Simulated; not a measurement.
# States layer by layer in Pt(211)

The density of states of Pt(211), projected onto the atoms of each layer (r²SCAN, 22 × 10 k-points in the plane). Symbols along the top name the layers, the dashed line is the Fermi level. The brightest or darkest 1 % of values share one colour.

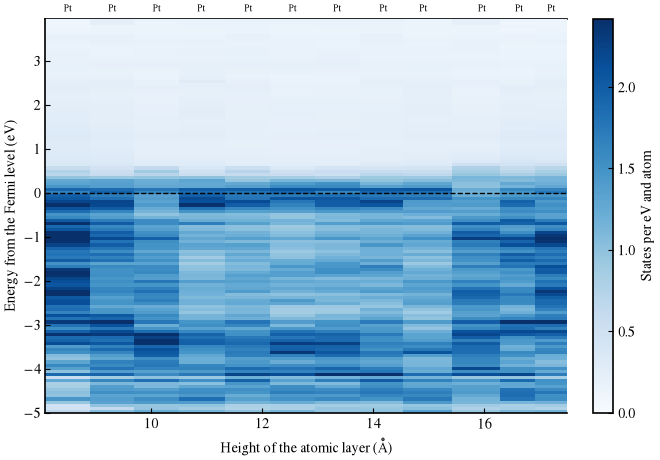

Within 1 eV of the Fermi level the lowest layer holds 1.45 states per eV and atom, the topmost 1.24 and the middle one 1.09. Near the lower face the layers keep the bulk's spacing, near the upper one they are relaxed. Spin–orbit coupling is left out.

Values given without a source come from calculations.

Run time: 5 min on 4 threads of AMD EPYC 9R14 (Zen 4), shared host (SCF and DOS, r2SCAN, Pt, 12 atoms, k-mesh 22×10×1, cutoff 500 eV).
